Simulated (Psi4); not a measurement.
Geometry relaxation, with input and output: C$_{2}$H$_{3}$Ga (part 1 of 3)

System: C$_{2}$H$_{3}$Ga, SMILES C#[C][GaH2].
Method: PBE/def2-SVP, RKS, dispersion D4 (Psi4 1.11).

The run did not end well. The geometry comes from this level: GFN2-xTB, rattled.

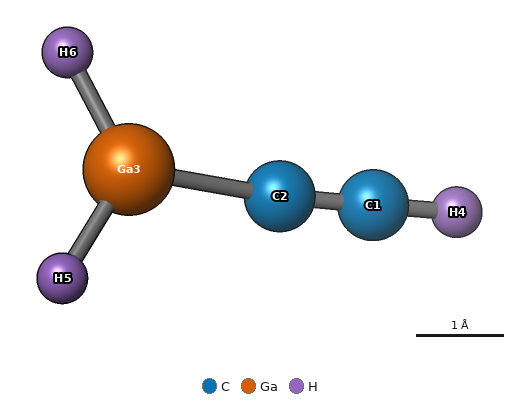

Fig. 1: The structure as given in the input (ball-and-stick view, seen at a tilt; atoms are numbered from 1 in the order of the input). Sticks mark near contacts. Bond lengths as drawn: C–C 1.16 Å, C–Ga 1.99 Å, C–H 1.07 Å and Ga–H 1.53 to 1.60 Å.

**The input (c2h3ga.inp)**
```
memory 3300 mb

molecule {
  0 1
  C     -1.251709    -1.321401    -0.277238
  C     -0.412261    -0.530623    -0.118647
  Ga     0.837270     0.988905     0.172063
  H     -1.986421    -2.091697    -0.378223
  H      1.811559     1.416537    -1.027060
  H      1.042782     1.577729     1.573298
  symmetry c1
}

set globals {
  reference rks
  scf_type df
  geom_maxiter 60
  max_force_g_convergence 0.0005
}

e_tot, wfn = opt("pbe-d4/def2-SVP", return_wfn=True)
```

Run on 2 threads of AMD EPYC (Zen 3), 189 GiB of memory available, shared host.

Command:
```bash
psi4 c2h3ga.inp c2h3ga.out -n 2
```

**Log**
```
Psi4 1.11 release

gradient() will perform analytic gradient computation.

   => Loading Basis Set <=

    Name: DEF2-SVP
    Role: ORBITAL
    Keyword: BASIS

   => PBE-D4(BJ,EEQ)ATM: Empirical Dispersion <=

        a1 =       0.385750
        a2 =       4.806885
       alp =      16.000000
        s6 =       1.000000
        s8 =       0.959481
        s9 =       1.000000
        ga =       3.000000
        gc =       2.000000
        wf =       6.000000

         ---------------------------------------------------------
                                   SCF
                              RKS Reference
                        2 Threads,   3147 MiB Core
         ---------------------------------------------------------

  ==> Geometry <==

    Molecular point group: c1
    Full point group: C1

    Geometry (in Angstrom), charge = 0, multiplicity = 1:

       Center              X                  Y                   Z               Mass
    ------------   -----------------  -----------------  -----------------  -----------------
         C           -1.654176632469    -1.809641254371    -0.353093370974    12.000000000000
         C           -0.814728632469    -1.018863254371    -0.194502370974    12.000000000000
         GA           0.434802367531     0.500664745629     0.096207629026    68.925573500000
         H           -2.388888632469    -2.579937254371    -0.454078370974     1.007825032230
         H            1.409091367531     0.928296745629    -1.102915370974     1.007825032230
         H            0.640314367531     1.089488745629     1.497442629026     1.007825032230

  Running in c1 symmetry.

  Rotational constants: A =      4.41481  B =      0.11842  C =      0.11546 [cm^-1]
  Rotational constants: A = 132352.66402  B =   3550.24436  C =   3461.53381 [MHz]
  Nuclear repulsion =  130.336335821656945

  Charge       = 0
  Multiplicity = 1
  Electrons    = 46
  Nalpha       = 23
  Nbeta        = 23

  ==> Algorithm <==

  SCF Algorithm Type is DF.
  DIIS enabled.
  MOM disabled.
  Fractional occupation disabled.
  Guess Type is SAD.
  Energy threshold   = 1.00e-08
  Density threshold  = 1.00e-08
  Integral threshold = 1.00e-12

  ==> Primary Basis <==

  Basis Set: DEF2-SVP
    Blend: DEF2-SVP
    Number of shells: 33
    Number of basis functions: 75
    Number of Cartesian functions: 80
    Spherical Harmonics?: true
    Max angular momentum: 2

  ==> DFT Potential <==

   => LibXC <=

    Version 7.1.2

   => Composite Functional: PBE-D4BJEEQATM <=

    PBE GGA Exchange-Correlation Functional

    Deriv               =              1
    GGA                 =           TRUE
    Meta                =          FALSE

    Exchange Hybrid     =          FALSE
    MP2 Hybrid          =          FALSE

   => Exchange Functionals <=

    1.0000     XC_GGA_X_PBE

   => Correlation Functionals <=

    1.0000     XC_GGA_C_PBE

   => LibXC Density Thresholds  <==

    XC_GGA_C_PBE:  1.00E-12
    XC_GGA_X_PBE:  1.00E-15

   => Molecular Quadrature <=

    Radial Scheme          =       TREUTLER
    Pruning Scheme         =           NONE
    Nuclear Scheme         =       TREUTLER

    Blocking Scheme        =         OCTREE
    BS radius alpha        =              1
    Pruning alpha          =              1
    Radial Points          =             75
    Spherical Points       =            302
    Total Points           =         130753
    Total Blocks           =           1043
    Max Points             =            256
    Max Functions          =             73
    Weights Tolerance      =       1.00E-15

   => Loading Basis Set <=

    Name: (DEF2-SVP AUX)
    Role: JKFIT
    Keyword: DF_BASIS_SCF

  ==> Integral Setup <==

  DFHelper Memory: AOs need 0.022 GiB; user supplied 2.092 GiB.
  SCF_SUBTYPE=INCORE selected. In-core MEM_DF algorithm will be used.
  Using in-core AOs.

  ==> MemDFJK: Density-Fitted J/K Matrices <==

    J tasked:                   Yes
    K tasked:                    No
    wK tasked:                   No
    Memory [MiB]:              2142
    Algorithm:                 Core
    Schwarz Cutoff:           1E-12
    Mask sparsity (%):       2.6667
    Fitting Condition:        1E-10

   => Auxiliary Basis Set <=

  Basis Set: (DEF2-SVP AUX)
    Blend: DEF2-UNIVERSAL-JKFIT
    Number of shells: 128
    Number of basis functions: 470
    Number of Cartesian functions: 609
    Spherical Harmonics?: true
    Max angular momentum: 5

  Cached 100.0% of DFT collocation blocks in 0.213 [GiB].

  Minimum eigenvalue in the overlap matrix is 7.2841442448E-04.
  Reciprocal condition number of the overlap matrix is 1.7050729383E-04.
    Using symmetric orthogonalization.

  ==> Pre-Iterations <==

  SCF Guess: Superposition of Atomic Densities via on-the-fly atomic UHF (no occupation information).

   -------------------------
    Irrep   Nso     Nmo
   -------------------------
     A         75      75
   -------------------------
    Total      75      75
   -------------------------

  ==> Iterations <==

                           Total Energy        Delta E     RMS |[F,P]|

   @DF-RKS iter SAD: -1998.63772380567980   -1.99864e+03   0.00000e+00
   @DF-RKS iter   1: -2000.06471510479651   -1.42699e+00   3.49113e-02 DIIS/ADIIS
   @DF-RKS iter   2: -1952.12010560216140    4.79446e+01   1.13957e-01 ADIIS
   @DF-RKS iter   3: -1999.05251090954630   -4.69324e+01   4.94841e-02 DIIS/ADIIS
   @DF-RKS iter   4: -2001.86920709118522   -2.81670e+00   9.03046e-03 DIIS/ADIIS
   @DF-RKS iter   5: -2001.79234259468990    7.68645e-02   8.76755e-03 DIIS/ADIIS
   @DF-RKS iter   6: -2002.04322384113379   -2.50881e-01   2.63728e-03 DIIS/ADIIS
   @DF-RKS iter   7: -2002.06496576360450   -2.17419e-02   6.83457e-04 DIIS/ADIIS
   @DF-RKS iter   8: -2002.06611299716815   -1.14723e-03   8.74536e-05 DIIS
   @DF-RKS iter   9: -2002.06614130286198   -2.83057e-05   1.01185e-05 DIIS
   @DF-RKS iter  10: -2002.06614166656186   -3.63700e-07   2.97872e-06 DIIS
   @DF-RKS iter  11: -2002.06614169881868   -3.22568e-08   6.71468e-07 DIIS
   @DF-RKS iter  12: -2002.06614170036119   -1.54250e-09   2.35958e-07 DIIS
   @DF-RKS iter  13: -2002.06614170058037   -2.19188e-10   2.22423e-08 DIIS
   @DF-RKS iter  14: -2002.06614170058401   -3.63798e-12   4.46485e-09 DIIS
  Energy and wave function converged.

  ==> Post-Iterations <==

   Electrons on quadrature grid:
      Ntotal   =   46.0000012984 ; deviation = 1.298e-06

    Orbital Energies [Eh]
    ---------------------

    Doubly Occupied:

       1A   -370.916682     2A    -45.336075     3A    -40.194152
       4A    -40.189891     5A    -40.189562     6A     -9.889233
       7A     -9.877616     8A     -5.282707     9A     -3.618581
      10A     -3.605851    11A     -3.605151    12A     -0.750955
      13A     -0.745386    14A     -0.744573    15A     -0.740440
      16A     -0.739548    17A     -0.665646    18A     -0.480302
      19A     -0.423766    20A     -0.308074    21A     -0.282868
      22A     -0.263347    23A     -0.248806

    Virtual:

      24A     -0.101693    25A      0.003457    26A      0.013800
      27A      0.034446    28A      0.048634    29A      0.076092
      30A      0.082075    31A      0.122055    32A      0.220096
      33A      0.221352    34A      0.239176    35A      0.269021
      36A      0.309329    37A      0.368175    38A      0.426091
      39A      0.431353    40A      0.481066    41A      0.490933
      42A      0.509990    43A      0.527880    44A      0.612655
      45A      0.639051    46A      0.653339    47A      0.690053
      48A      0.801703    49A      0.877665    50A      1.004205
      51A      1.129378    52A      1.265276    53A      1.327313
      54A      1.449422    55A      1.456983    56A      1.473270
      57A      1.507882    58A      1.544017    59A      1.616252
      60A      1.706866    61A      1.747716    62A      1.774515
      63A      1.832068    64A      1.900533    65A      1.907072
      66A      1.957904    67A      1.979054    68A      2.016744
      69A      2.081365    70A      2.246200    71A      2.408258
      72A      2.614067    73A      2.687986    74A      2.714848
      75A      3.621660

    Final Occupation by Irrep:
              A
    DOCC [    23 ]
    NA   [    23 ]
    NB   [    23 ]

  @DF-RKS Final Energy: -2002.06614170058401

   => Energetics <=

    Nuclear Repulsion Energy =            130.3363358216569452
    One-Electron Energy =               -3045.9036202457837135
    Two-Electron Energy =                1000.0029851233042564
    DFT Exchange-Correlation Energy =     -86.4982995063561759
    Empirical Dispersion Energy =          -0.0035428934053571
    VV10 Nonlocal Energy =                  0.0000000000000000
    Total Energy =                      -2002.0661417005840121

Computation Completed

Properties will be evaluated at   0.000000,   0.000000,   0.000000 [a0]

Properties computed using the SCF density matrix

 Multipole Moments:

 ------------------------------------------------------------------------------------
     Multipole            Electronic (a.u.)      Nuclear  (a.u.)        Total (a.u.)
 ------------------------------------------------------------------------------------

 L = 1.  Multiply by 2.5417464519 to convert [e a0] to [Debye]
 Dipole X            :          2.9982095           -3.1634792           -0.1652696
 Dipole Y            :          3.8508127           -3.8032093            0.0476034
 Dipole Z            :          0.7329354           -0.6853830            0.0475524
 Magnitude           :                                                    0.1784415

 ------------------------------------------------------------------------------------

	total time  =         25 seconds =       0.42 minutes

         ------------------------------------------------------------
                                   SCF GRAD
         ------------------------------------------------------------

  ==> Geometry <==

    Molecular point group: c1
    Full point group: C1

    Geometry (in Angstrom), charge = 0, multiplicity = 1:

       Center              X                  Y                   Z               Mass
    ------------   -----------------  -----------------  -----------------  -----------------
         C           -1.654176632469    -1.809641254371    -0.353093370974    12.000000000000
         C           -0.814728632469    -1.018863254371    -0.194502370974    12.000000000000
         GA           0.434802367531     0.500664745629     0.096207629026    68.925573500000
         H           -2.388888632469    -2.579937254371    -0.454078370974     1.007825032230
         H            1.409091367531     0.928296745629    -1.102915370974     1.007825032230
         H            0.640314367531     1.089488745629     1.497442629026     1.007825032230

  Nuclear repulsion =  130.336335821656945

  ==> Basis Set <==

  Basis Set: DEF2-SVP
    Blend: DEF2-SVP
    Number of shells: 33
    Number of basis functions: 75
    Number of Cartesian functions: 80
    Spherical Harmonics?: true
    Max angular momentum: 2

  ==> DFJKGrad: Density-Fitted SCF Gradients <==

    Gradient:                    1
    J tasked:                  Yes
    K tasked:                   No
    wK tasked:                  No
    Integrals threads:           2
    Memory [MiB]:             2360
    Schwarz Cutoff:          1E-12
    Fitting Condition:       1E-10

   => Auxiliary Basis Set <=

  Basis Set: (DEF2-SVP AUX)
    Blend: DEF2-UNIVERSAL-JKFIT
    Number of shells: 128
    Number of basis functions: 470
    Number of Cartesian functions: 609
    Spherical Harmonics?: true
    Max angular momentum: 5

   => Molecular Quadrature <=

    Radial Scheme          =       TREUTLER
    Pruning Scheme         =           NONE
    Nuclear Scheme         =       TREUTLER

    Blocking Scheme        =         OCTREE
    BS radius alpha        =              1
    Pruning alpha          =              1
    Radial Points          =             75
    Spherical Points       =            302
    Total Points           =         130753
    Total Blocks           =           1043
    Max Points             =            256
    Max Functions          =             73
    Weights Tolerance      =       1.00E-15

  -Total Gradient:
     Atom            X                  Y                   Z
    ------   -----------------  -----------------  -----------------
       1        0.101850529042     0.101450066974     0.017759165583
       2       -0.118566447372    -0.124679313450    -0.023397586933
       3       -0.000369019929     0.021084567245     0.017134157924
       4        0.007284119014     0.005971838766     0.002447706558
       5        0.007077886842     0.001061501319    -0.003058158179
       6        0.002713946340    -0.004876300014    -0.010882199515

	total time  =          3 seconds =       0.05 minutes

    			-----------------------------------------

    			 OPTKING 3.0: for geometry optimizations

    			        with contributions from

    			-----------------------------------------

	                            ===> Fragment 1 <==

	 Z (Atomic Numbers)          Masses                          Geom
	       6.000000            12.000000         -3.12594080 -3.41972636 -0.66724977
	       6.000000            12.000000         -1.53961398 -1.92537251 -0.36755621
	      31.000000            68.925573          0.82165739  0.94611925  0.18180607
	       1.000000             1.007825         -4.51434526 -4.87537483 -0.85808376
	       1.000000             1.007825          2.66279677  1.75422661 -2.08420799
	       1.000000             1.007825          1.21001879  2.05883535  2.82975646

	 - Coordinate -           - BOHR/RAD -       - ANG/DEG -
	 R(1,2)           =         2.199851           1.164111
	 R(1,4)           =         2.020643           1.069278
	 R(2,3)           =         3.758040           1.988669
	 R(3,5)           =         3.029464           1.603123
	 R(3,6)           =         2.898379           1.533756
	 B(1,2,3)         =         3.015423         172.771034
	 L(2,1,4)         =         3.073825         176.117184
	 l(2,1,4)         =         3.141593         180.000000
	 B(2,3,5)         =         2.067282         118.446534
	 B(2,3,6)         =         2.107244         120.736204
	 B(5,3,6)         =         2.093843         119.968385
	 D(1,2,3,5)       =        -1.989624        -113.997083
	 D(1,2,3,6)       =         1.336129          76.554562
```

The Psi4 run behind this (6 atoms in its input) was stopped at its time limit after 6 min of wall time on 2 threads of AMD EPYC (Zen 3). The machine was shared, so the time is rough.
